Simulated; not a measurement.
# C: vibrational heat capacity

A single layer of C with a hexagonal cell, flat; a = 2.445 Å in the plane. The phonons behind the curve were computed with LDA by linear response on a 7 × 7 × 1 mesh of wavevectors (a plane-wave cutoff of 420 eV and 21 × 21 × 1 k-points).

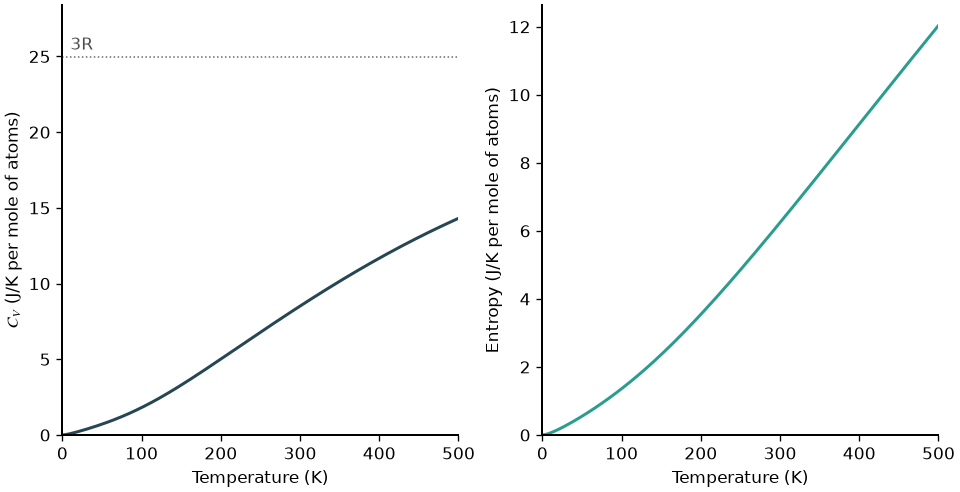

At 300 K the heat capacity is 8.5 J/K per mole of atoms, 34 % of the classical 3R = 24.9. It passes half of the classical value at 428 K. The highest phonon frequency is 1648 cm⁻¹, which corresponds to 2371 K: far below that temperature the stiffest modes are hardly excited. The vibrational entropy at 300 K is 6.4 J/K per mole of atoms. The calculation is harmonic and at constant volume, so a measured heat capacity at constant pressure lies somewhat higher at high temperature.

Measured cost: 79 s on 8 threads of Arm Neoverse V2, shared host (DFPT phonons, LDA, C, 2 atoms, k-mesh 21×21×1, cutoff 420 eV, q-mesh 7×7×1).
